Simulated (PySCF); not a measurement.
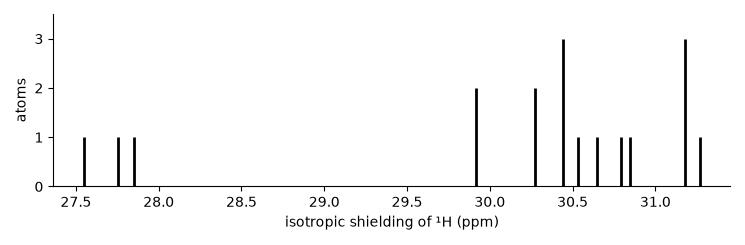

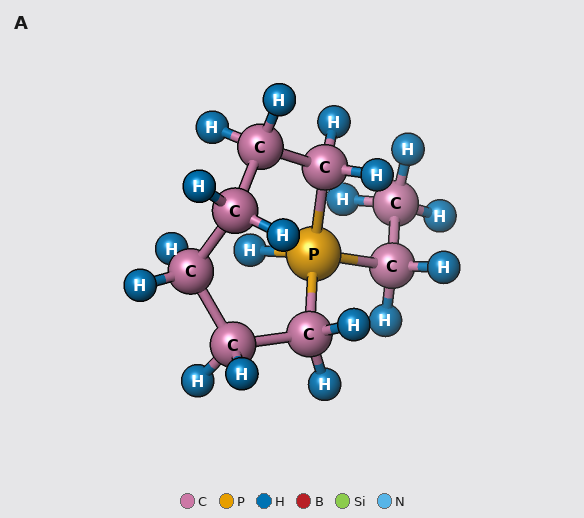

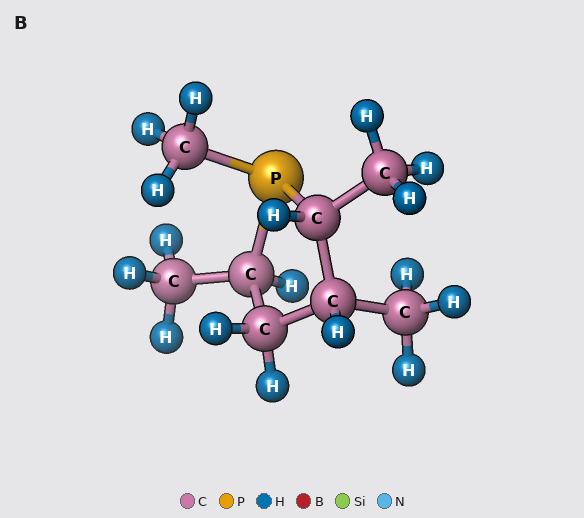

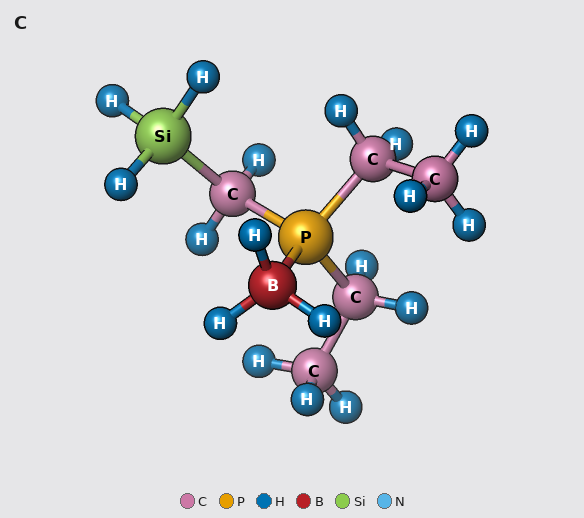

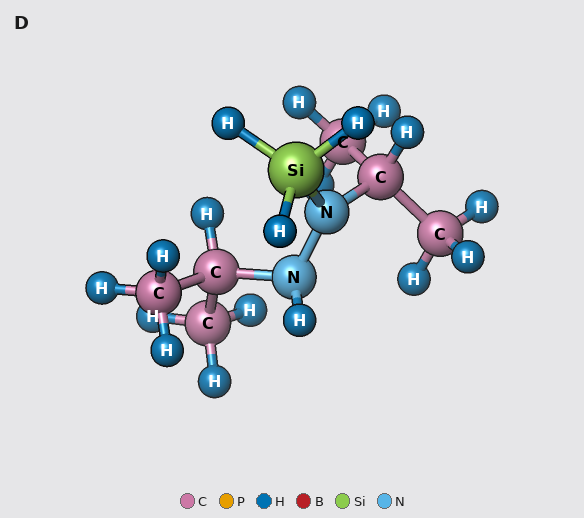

The sticks are computed shieldings of one of the molecules, for one fixed geometry (GFN2-xTB) with near-equal lines merged to their mean. Low shielding means a high chemical shift. Method: GIAO PBE0/pcSseg-1 NMR shielding, non-relativistic, gas phase (PySCF 2.14.0).

**Match the spectrum to a structure.**

C, `[BH3-][P+](CC)(CC)C[SiH3]`. Its 18 H atoms give lines at 27.55, 27.75, 27.85, 29.92 (2 atoms), 30.27 (2 atoms), 30.44 (3 atoms), 30.53, 30.65, 30.79, 30.85, 31.18 (3 atoms), 31.27 ppm.

The geometry is semi-empirical. Around B, P, Si such bond lengths and angles can be off by a tenth of an ångström or more and by several degrees, and values that hang on the shape move with them.

Run times: 4 timed runs behind this (PBE0/pcSseg-1 NMR shielding; inputs of 26 to 27 atoms) took 2.6 to 3.6 min of wall time each, on one thread (processor not recorded).
